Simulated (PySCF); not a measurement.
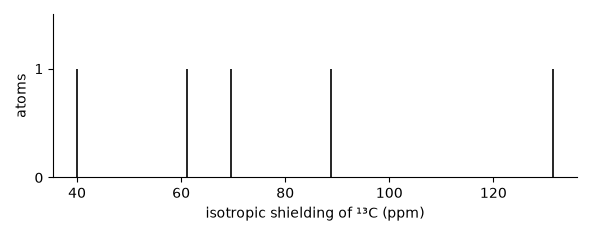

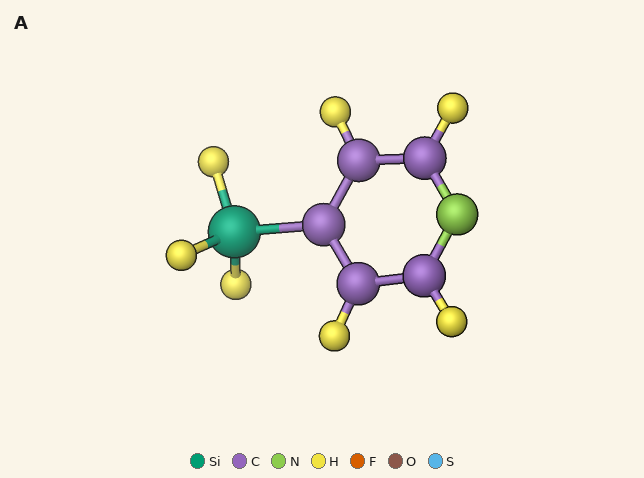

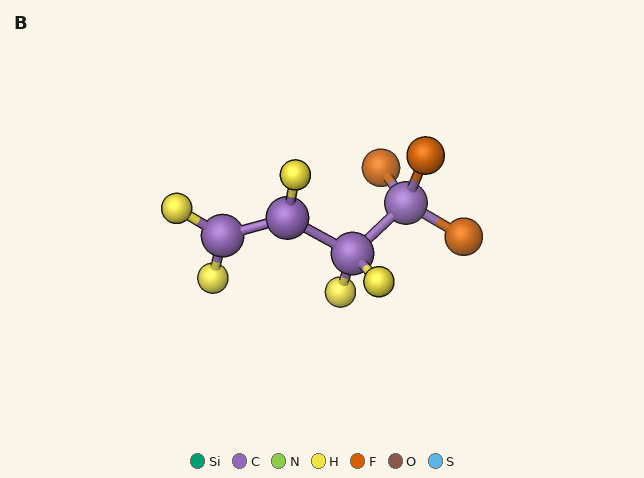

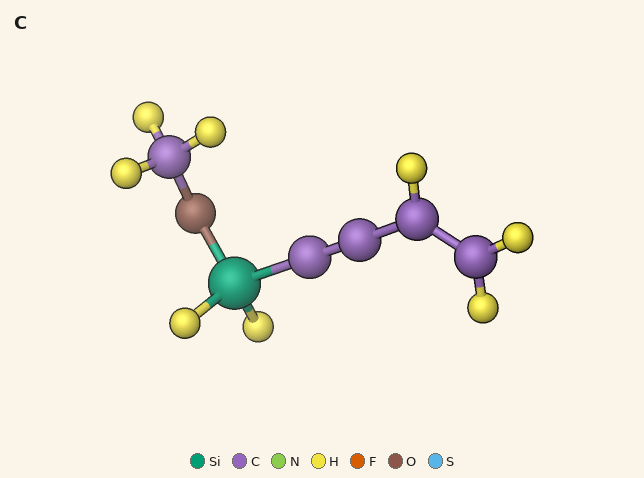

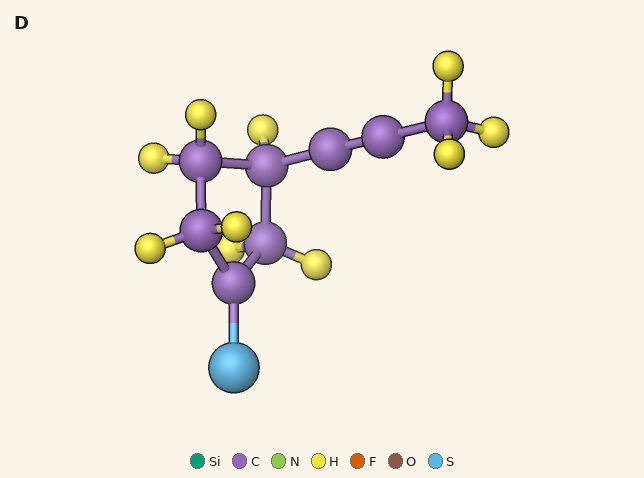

The sticks are computed shieldings of one of the molecules, for one fixed geometry (PBE0-D3(BJ)/def2-SVP) with near-equal lines merged to their mean. Low shielding means a high chemical shift. Method: GIAO PBE0/pcSseg-1 NMR shielding, non-relativistic, IEF-PCM acetone (PySCF 2.14.0).

### Match the spectrum to a structure.

C, `C=CC#C[SiH2]OC`. Its 5 C atoms give lines at 40.0, 61.0, 69.5, 88.8, 131.4 ppm.

Run times: 4 timed runs behind this (PBE0/pcSseg-1 NMR shielding; inputs of 12 to 19 atoms) needed 12 to 38 s of wall time each, on one thread of Arm Neoverse V1 or Arm Neoverse V2. The hosts were shared, so the times are rough.
